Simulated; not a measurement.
# Band structure of HfSeS

A single layer of HfSeS with a hexagonal cell, 3.0 Å from its lowest to its highest nuclei; a = 3.681 Å in the plane. These bands were taken from a PBE calculation by the program (a plane-wave cutoff of 420 eV and 6 × 6 × 1 k-points). Dots are the computed points. Zero is the top of the valence band.

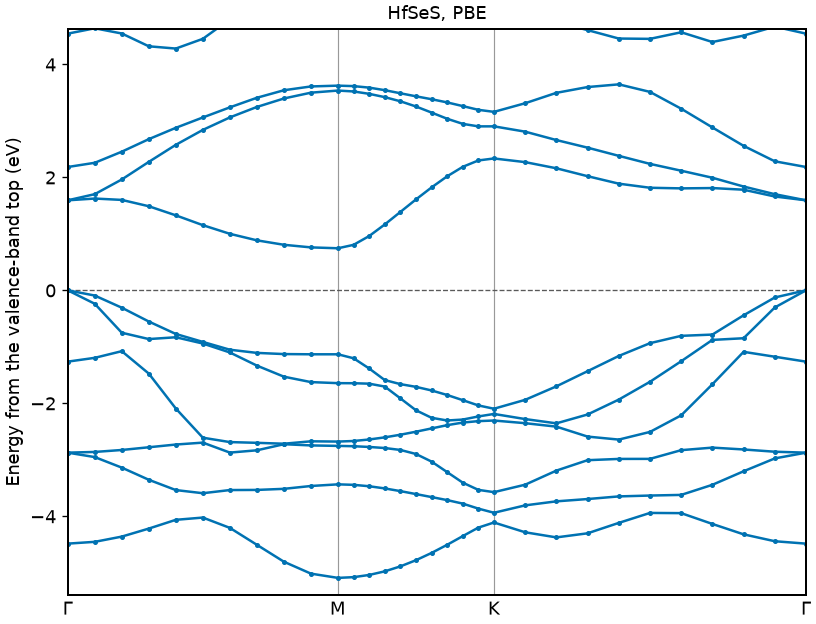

On the lines shown, the highest filled state is at Γ, the lowest empty one at M. The gap between them is 0.74 eV and indirect; the smallest vertical gap is 1.59 eV, at Γ. The uppermost set of filled bands, six in number, spans 5.1 eV on these lines. Spin–orbit coupling is left out.

The run (SCF and bands, PBE, HfSeS, 3 atoms, k-mesh 6×6×1, cutoff 420 eV) took 2.6 s on 8 threads of Arm Neoverse V2, shared host.
